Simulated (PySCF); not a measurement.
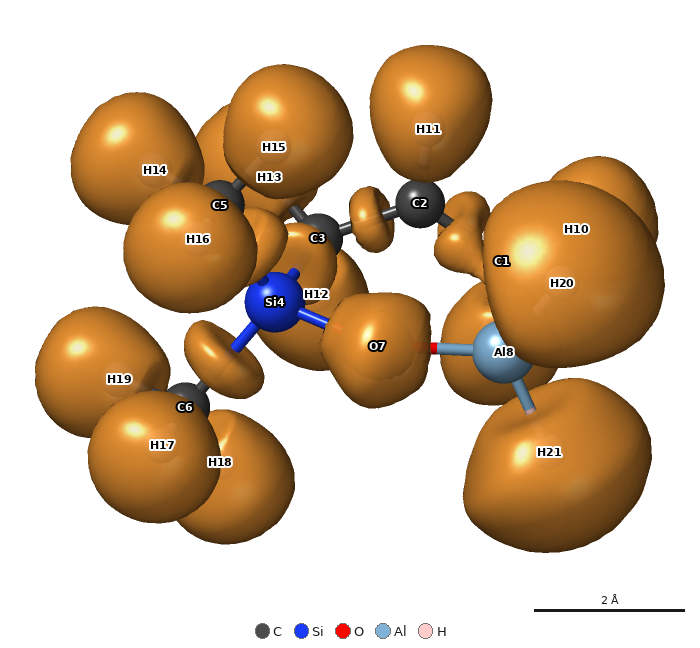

*C$_{5}$H$_{13}$AlOSi (SMILES C=CC[Si](C)(C)[O][AlH2]). Isosurface of the electron localisation function at 0.8 (orange), seen at a tilt. Core shells and regions of very low density are left out.*

Geometry: GFN2-xTB.

The calculation used PBE0/pcSseg-1, SCF density, gas phase, non-relativistic in PySCF 2.14.0.

The calculation's input:

```
{"job": {"kind": "nmr", "xc": "PBE0", "basis": "pcSseg-1"}, "charge": 0, "multiplicity": 1}
C     -1.571294     1.925807     0.528490
C     -1.758014     0.593794     0.558342
C     -1.331932    -0.324282    -0.496967
Si     0.556989    -0.718983    -0.171674
C      0.706720    -2.183337     1.031901
C      1.426963    -1.016440    -1.834852
O      1.099868     0.640242     0.525430
Al     0.729763     2.154757     1.192108
H     -1.318545     2.419808    -0.403569
H     -1.968855     2.562089     1.307290
H     -2.139120     0.137982     1.463662
H     -1.401438     0.142784    -1.477012
H     -1.918016    -1.238475    -0.492566
H      0.266222    -3.085038     0.618682
H      0.215618    -1.969742     1.976503
H      1.749057    -2.396431     1.247074
H      2.483543    -1.209715    -1.681096
H      1.344093    -0.154687    -2.489882
H      1.007066    -1.873426    -2.351268
H      0.671775     2.215675     2.732537
H      1.140616     3.394560     0.371100
```

Launched as:

```sh
OMP_NUM_THREADS=1 python probes_run.py task.json out
```

What do the ELF domains correspond to?

The surface consists of two regions between bonded C–C atoms (shared pairs), three regions between bonded C–Si atoms (shared pairs), 13 regions around hydrogen nuclei and one region wrapped around O (its valence shell).

Values along some short contacts:
C–C (1.35 Å): the ELF peaks at about 0.95 between the atoms, as expected for a covalent bond. Si–O (1.62 Å): the ELF peaks at about 0.85 between the atoms, as expected for a short, strongly polar bond.

Run time: the PBE0/pcSseg-1 NMR shielding run behind this (21 atoms in its input) needed 1.7 min of wall time on one thread of Arm Neoverse N1, with a peak memory of 0.98 GiB. The host was shared with other jobs, which can slow a run.
